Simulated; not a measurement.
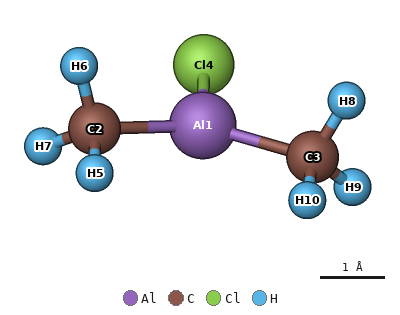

C2H6AlCl, before the relaxation. A ball-and-stick model, seen from a free direction.

It is one of the separated products of a reaction.

Level of theory: RKS PBE0-D4/def2-TZVP.

Input file:
```yaml
crystal:
  periodic: [false, false, false]
  atoms:
    - {symbol: Al, position_ang: [-0.549632, 0.752382, -0.481187]}
    - {symbol: C, position_ang: [0.042442, -0.227945, -2.051432]}
    - {symbol: C, position_ang: [-1.890288, 0.184775, 0.806342]}
    - {symbol: Cl, position_ang: [0.128337, 2.756218, -0.311671]}
    - {symbol: H, position_ang: [-0.137629, -1.302854, -1.965872]}
    - {symbol: H, position_ang: [-0.492842, 0.123817, -2.939925]}
    - {symbol: H, position_ang: [1.107401, -0.071087, -2.241904]}
    - {symbol: H, position_ang: [-2.858409, 0.638012, 0.567649]}
    - {symbol: H, position_ang: [-1.632499, 0.506573, 1.818821]}
    - {symbol: H, position_ang: [-2.029963, -0.899486, 0.814620]}
basis:
  gaussian: {orbitals: def2-TZVP}
hamiltonian: {xc: pbe0, dispersion: d4}
relax: {f_tol: 0.005, max_steps: 200}
```

Launched with:
```bash
dft run in.yaml --threads 8 --pin off --events-out ev --progress --plain --max-ram 19148MiB
```

Question: Where does the relaxation end?

Answer: Over 18 accepted moves (21 points after the start) the energy falls by 1.11 kJ/mol. The largest force component goes from 0.22 to 0.0035 eV/Å. The line search rejected the trial steps at points 7, 9, 15 of the run, counted from 0. The forces were under the threshold at step 13 (counted from 0), but the run went on from there. The atom that moves furthest after the best rigid fit is Cl4 (0.28 Å). By element the largest moves are Cl 0.28 Å, H 0.27 Å, Al 0.16 Å, C 0.02 Å. Near-neighbour distances that change, for instance: Al1–Cl4 2.122 → 2.114 Å. The run took 29 s on 8 threads of Arm Neoverse V1, on a shared host.

Step by step:

```tsv
step	E − E(0), kJ/mol	largest force component, eV/Å	note
0	0.00	0.2158	
1	-0.91	0.0453	
2	-0.98	0.0146	
3	-1.02	0.0208	
4	-1.03	0.0105	
5	-1.03	0.0076	
6	-1.04	0.0200	
7	-1.04	0.0760	rejected
8	-1.06	0.0152	
9	-1.03	0.0814	rejected
10	-1.07	0.0134	
11	-1.07	0.0330	
12	-1.08	0.0335	
13	-1.09	0.0015	
14	-1.10	0.0042	
15	-1.09	0.0445	rejected
16	-1.10	0.0104	
17	-1.10	0.0201	
18	-1.11	0.0106	
19	-1.11	0.0075	
20	-1.11	0.0018	
21	-1.11	0.0035
```

The structure at the end:

```xyz
10

Al   -0.6725    0.7987   -0.5709
C     0.0578   -0.2367   -2.0427
C    -1.8777    0.1768    0.8191
Cl   -0.0919    2.8293   -0.4715
H    -0.2685   -1.2794   -2.0273
H    -0.2377    0.1975   -3.0032
H     1.1520   -0.2217   -2.0200
H    -2.8081    0.7534    0.8093
H    -1.4336    0.3230    1.8088
H    -2.1327   -0.8805    0.7139
```

After the run, drawn alike:

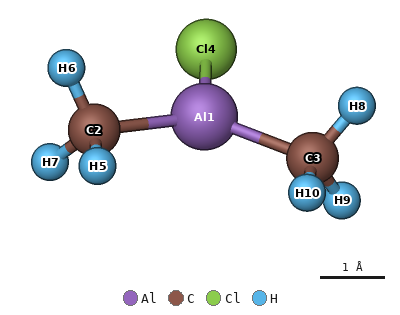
